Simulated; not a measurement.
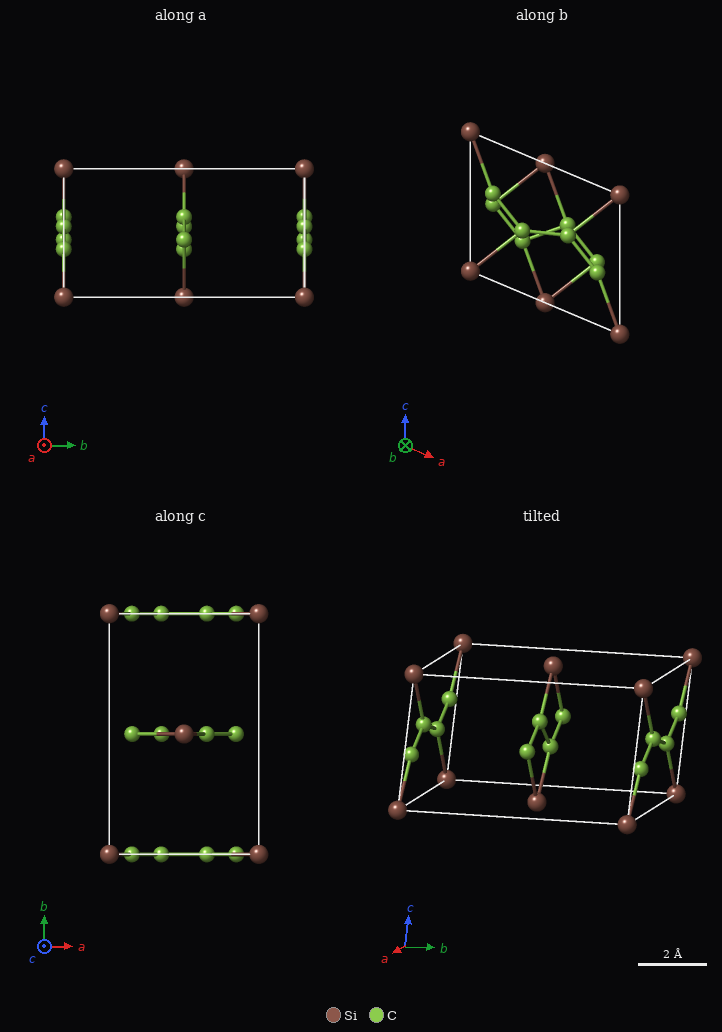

View along the a axis, along the b axis, along the c axis and slightly off an axis, drawn as a ball-and-stick model. The wireframe shows the conventional unit cell.

Lattice parameters: a = 4.8308 Å, b = 7.1699 Å, c = 4.1504 Å, α = 90.000°, β = 112.896°, γ = 90.000°.

**Write down what is shown as a CIF with its space group and independent sites, with free fractional coordinates to two decimals.**

```cif
data_structure
_symmetry_space_group_name_H-M 'C 2/m'
_symmetry_Int_Tables_number 12
_cell_length_a 4.8308
_cell_length_b 7.1699
_cell_length_c 4.1504
_cell_angle_alpha 90.000
_cell_angle_beta 112.896
_cell_angle_gamma 90.000
_cell_volume 132.43
loop_
_atom_site_label
_atom_site_type_symbol
_atom_site_symmetry_multiplicity
_atom_site_Wyckoff_symbol
_atom_site_fract_x
_atom_site_fract_y
_atom_site_fract_z
_atom_site_occupancy
Si1 Si 2 a 0.50 0.50 0.00 1
C1 C 4 i 0.65 0.00 0.55 1
C2 C 4 i 0.15 0.00 0.63 1
```

The initial geometry was a structure type filled with these elements by a generator (whether the compound takes this form wasn't checked). Earlier steps of the study may have refined or changed the cell and positions. It went into a calculation with the program.

The PBE single point behind this (10 atoms in its input) took 21 s (wall time) on one thread of Arm Neoverse V1, with a peak memory of 0.49 GiB. Command: `dft run input.yaml --threads 1 --pin off --max-ram 2560MiB --backend cpu --events-out ev --progress --plain --runs-dir out`. The host was shared with other jobs. The program was a development build.
